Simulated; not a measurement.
**Ligand exchange: GeH2(CH3)Cl + C2H3F2I → GeH2(CH3)I + C2H3ClF2**

Species: GeH2(CH3)Cl, singlet; C2H3F2I `FCC(F)I`, singlet; GeH2(CH3)I, singlet; C2H3ClF2 `FCC(F)Cl`, singlet. The partners trade Cl for I: Ge–Cl and C–I bonds give way to Ge–I and C–Cl.

Shapes, held fixed at every level: PBE0-D4/def2-TZVP. Flexible molecules stand in one conformer, not always the lowest. Programs: an electronic-structure code. The zero-point and thermal change to 298 K, harmonic and unscaled (PBE0-D4/def2-TZVP), is +1.0 kJ/mol.

```csv
level,kind,ΔH(298 K) (kJ/mol),less CCSD(T)/def2-TZVPP,core time (sum over the molecules)
r2SCAN-D4/def2-TZVPP,meta-GGA,-3.0,-2.2,48 s
B3LYP-D4/def2-TZVPP,global hybrid,-1.4,-0.6,45 s
PBE0-D4/def2-TZVPP,global hybrid,-7.1,-6.3,30 s
r2SCAN0-D4/def2-TZVPP,global hybrid,-7.3,-6.5,51 s
wB97X-V/def2-TZVPP,range-separated hybrid,-5.5,-4.7,74 s
CCSD/def2-TZVPP,coupled cluster or CI,-2.2,-1.4,–
CCSD(T)/def2-TZVPP,coupled cluster or CI,-0.8,0.0,20 min
```

The highest level, CCSD(T)/def2-TZVPP, gives ΔH(298 K) = -0.8 kJ/mol; the levels span -7.3 to -0.8. That is about zero within the method's error. The column of differences is taken from that level and isn't an error. No measured value is set beside it here. For atoms past krypton def2 sets carry core potentials with scalar relativity. Relativity is left out for Ge. Outer-core shells of Ge, I are correlated in most correlated rows, in sets that cover them unevenly. Core time is wall time times threads, on shared x86 and Arm servers, and rough.

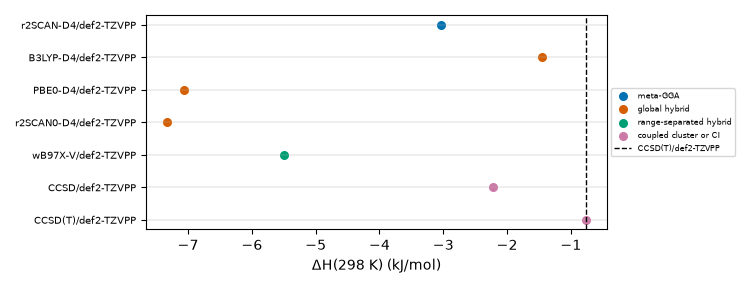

The values of the table, level by level.

Cost: 28 timed runs behind this (inputs of 8 atoms) took 1.2 s to 2.5 min of wall time each (median 5.8 s), on 2 to 4 threads of AMD EPYC 7B13 or Intel Xeon 6975P-C (where recorded). Among them: PBE0-D4/def2-TZVPP single point (4 runs), 1.2 to 3.5 s each; CCSD(T)/def2-TZVPP single point (4 runs), 22 s to 2.5 min each. The times give a sense of scale, and aren't a controlled comparison. Some hosts were shared, so the times are rough. The program was a development build.
